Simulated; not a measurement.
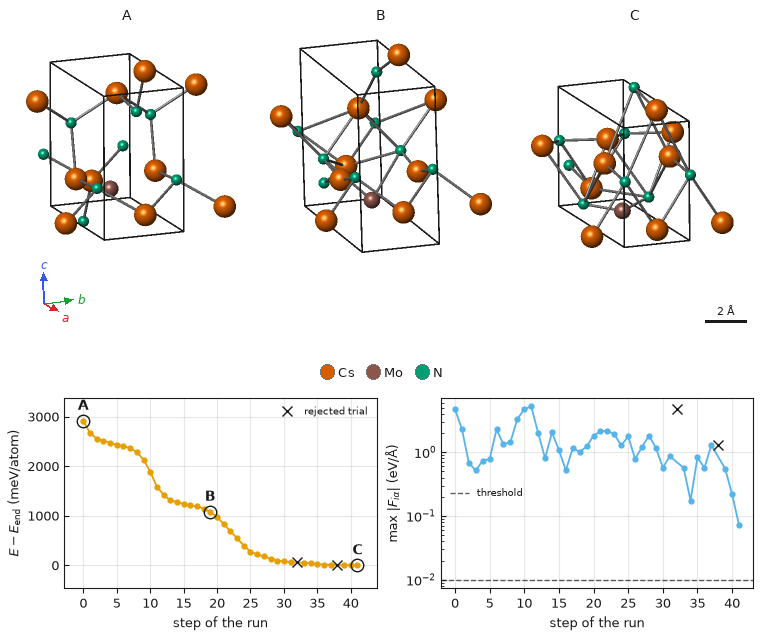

Frames of a relaxation of crystalline Cs$_{3}$MoN$_{3}$ (built on the Zn3PBr3-6 type type), marked on the history of the run. Style: ball-and-stick. Shown: the cell of the calculation, slightly off an axis.

All numbers below come from DFT, PBEsol, plane waves, PAW.

The input:
```yaml
crystal:
  lattice:
    - [6.89999444, 0.0, 0.0]
    - [0.0, 4.1905096, 0.0]
    - [-0.07981649, 0.0, 7.25132872]
  atoms:
    - { symbol: Cs, position: [0.47408863, 0.0, 0.29938736] }
    - { symbol: Cs, position: [0.50049095, 0.5, 0.87470843] }
    - { symbol: Cs, position: [0.02618432, 0.5, 0.15104887] }
    - { symbol: Mo, position: [0.37090249, 0.5, 0.17739717] }
    - { symbol: "N", position: [0.86933168, 0.0, 0.32860365] }
    - { symbol: "N", position: [0.86717339, 0.5, 0.83224823] }
    - { symbol: "N", position: [0.38782754, 0.0, 0.66995428] }
kpoints:
  mp_grid: { grid: [4, 6, 4] }
hamiltonian:
  xc: pbesol
scf:
  occupations: { method: fermi_dirac, width: 0.03 }
relax:
  f_tol: 0.01
  cell: {}
  max_steps: 120
```

Command:
```bash
dft run input.yaml --threads 4 --pin off --max-ram 4608MiB --backend cpu --events-out ev --progress --plain --runs-dir out
```

What happens along the run?

Answer. The run was cut off at its time limit before the relaxation converged, so the last structure is only a point on the way. Over 39 accepted moves (41 points after the start) the energy falls by 2917 meV per atom. Largest force component: 4.7 eV/Å at the start, 0.072 eV/Å at the end. Pressure: 5.14 GPa at the start and −0.07 GPa at the end. The line search rejected the trial steps at points 32, 38 of the run, counted from 0. N7 moves most relative to the cell: 3.14 Å along −c. Largest moves by element: N 3.14 Å, Cs 2.66 Å, Mo 1.01 Å. Cell: a 6.900 → 8.456 Å (+22.5 %), b 4.191 → 3.441 Å (−17.9 %), c 7.252 → 6.017 Å (−17.0 %). Volume −16.5 %. Among the contacts that change: Cs2–N5 6.218 → 2.660 Å, Cs3–N5 6.402 → 3.818 Å, Mo4–N6 4.264 → 1.702 Å, Cs2–N7 6.193 → 3.760 Å. New near contacts form, among them: Cs1–N6 (4.84 → 3.01 Å), Cs2–N5 (6.22 → 2.66 Å), Cs2–N7 (6.19 → 3.76 Å), Cs3–N7 (4.96 → 3.61 Å). Near contacts open, among them: Cs2–N6 (2.55 → 4.88 Å). Among the angles between lasting bonds that change: Cs1–N7–Cs2 118.4° → 69.5°, Cs2–N7–Cs2 102.9° → 59.0°, N7–Cs2–N7 102.9° → 59.0°. The space group stays Pm (No. 6). From step 0 to 19: N6 moves most (2.25 Å), volume +11.7 %, energy −1836 meV per atom. From step 19 to 41: Cs and N atoms move most (1.56 Å), volume −25.2 %, energy −1081 meV per atom.

```csv
step,"E − E(0), meV/atom","largest force component, eV/Å","pressure, GPa","volume, Å³/atom",note
0,0.00,4.7008,5.14,29.953,
1,-248.28,2.3020,0.14,30.364,
2,-356.43,0.6804,-0.71,29.687,
3,-405.20,0.5192,-0.29,29.333,
4,-441.01,0.7378,-0.46,29.866,
5,-487.23,0.7825,-0.27,30.184,
6,-511.48,2.2871,1.04,30.513,
7,-549.82,1.3269,-0.46,31.322,
8,-630.78,1.4448,-0.45,31.039,
9,-783.85,3.3093,-0.38,30.731,
10,-1025.06,4.7199,-0.23,30.514,
12,-1491.08,2.0213,6.75,30.618,
13,-1607.34,0.8042,2.88,33.323,
15,-1677.44,1.0842,-0.22,35.459,
17,-1727.17,1.1581,-0.84,34.891,
18,-1770.25,1.0094,-0.93,34.122,
20,-1944.78,1.8142,-1.47,32.964,
21,-2080.95,2.1246,-1.61,32.600,
23,-2371.25,1.9031,-1.78,31.690,
25,-2638.13,1.7666,-0.01,30.532,
26,-2697.65,0.7825,0.72,30.137,
28,-2781.56,1.8163,-0.99,28.822,
30,-2835.79,0.5745,0.23,28.181,
31,-2851.87,0.8630,-0.41,28.127,
33,-2865.31,0.5696,-0.36,27.942,
34,-2878.11,0.1748,-0.35,27.760,
36,-2902.98,0.5671,-0.22,26.071,
38,-2904.86,1.3090,1.20,24.610,rejected
39,-2913.95,0.5506,-0.01,24.714,
41,-2917.04,0.0718,-0.07,25.005,
```

Limits of the set-up: without a dispersion correction the spacing of layers or molecules that only dispersion holds together is unreliable.

Cost: the PBEsol relaxation behind this (7 atoms in its input) was stopped at its time limit after 5.7 min of wall time on 4 threads of Arm Neoverse V1, with a peak memory of 0.64 GiB. The host was shared, so the time is rough. The program was a development build.
